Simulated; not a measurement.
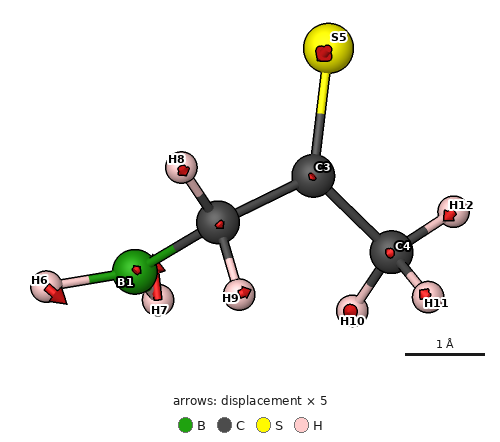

This is a relaxation of C3H7BS. The starting structure is drawn; red arrows show the displacements, 5 times their true length. The two geometries are superimposed by the best rigid fit.

The picture is a ball-and-stick view, seen at a tilt.

The start comes from PBE-D4/def2-SVP.

Method: RKS PBE0-D4/def2-TZVP. Set-up: force threshold 0.005 eV/Å; at most 150 steps.

Which element moves most?

Hydrogen: up to 0.12 Å, against 0.06 Å for sulfur.

What did the optimiser do to the structure, and how much energy did it gain?

Over 12 accepted moves (13 points after the start) the energy falls by 0.055 eV. Largest force component: 0.8 eV/Å at the start, 0.0024 eV/Å at the end. The line search rejected the trial step at point 9 of the run, counted from 0. The largest move after the best rigid fit is that of an H atom, 0.12 Å. Largest moves by element: H 0.12 Å, S 0.06 Å, B 0.02 Å, C 0.02 Å. Some distances before and after: C–S 1.645 → 1.622 Å, B–H 1.217 → 1.196 Å, C–H 1.126 → 1.107 Å, C–H 1.104 → 1.087 Å. Among the angles between lasting bonds that change: B–C–H 98.8° → 101.5°.

Timing: the PBE0-D4/def2-TZVP relaxation behind this (12 atoms in its input) took 52 s on 4 threads of Arm Neoverse V1. The command was `dft run in.yaml --threads 4 --pin off --events-out ev --progress --plain --max-ram 10444MiB`. The host was shared, and the program was a development build.
